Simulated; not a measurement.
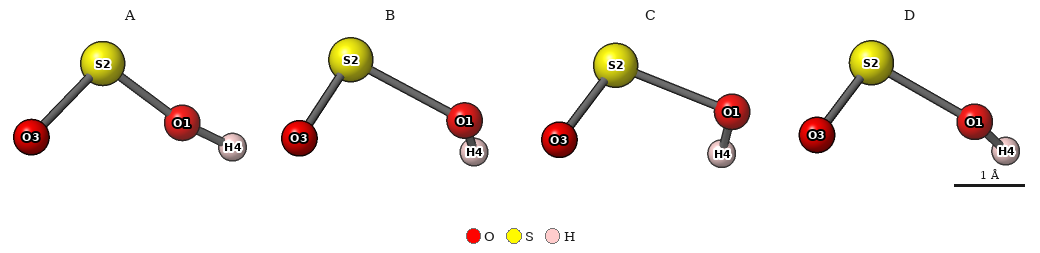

4 geometries from one relaxation of HSO₂ (charge −1), in shuffled order. Style: ball-and-stick. Shown at a tilt.

Method: RKS PBE-D4/def2-SVPD. (force threshold 0.03 eV/Å; at most 250 steps)

### Order the frames from highest to lowest energy.

A, D, B, C. They are steps 0, 2, 3, 9, at +48.8 kcal/mol, +15.1 kcal/mol, +5.68 kcal/mol relative to the last. The largest move after the best rigid fit is that of O1, 0.50 Å. Largest moves by element: O 0.50 Å, H 0.45 Å, S 0.12 Å. Among the contacts that change: O1–S2 1.534 → 1.832 Å, S2–O3 1.737 → 1.584 Å, O1–H4 0.970 → 0.974 Å. Among the angles between lasting bonds that change: S2–O1–H4 163.8° → 102.0°. The energy falls by 48.8 kcal/mol in 8 accepted moves (9 points after the start). Largest force component: 5.8 eV/Å at the start, 0.021 eV/Å at the end. The line search rejected the trial step at point 5 of the run, counted from 0.

Time and hardware: the run behind this (4 atoms in its input) needed 9 s (wall time) on 2 threads of Arm Neoverse V1. Command: `dft run in.yaml --threads 2 --pin off --events-out ev --progress --plain --max-ram 4352MiB`. The host was shared with other jobs. The program was a development build.
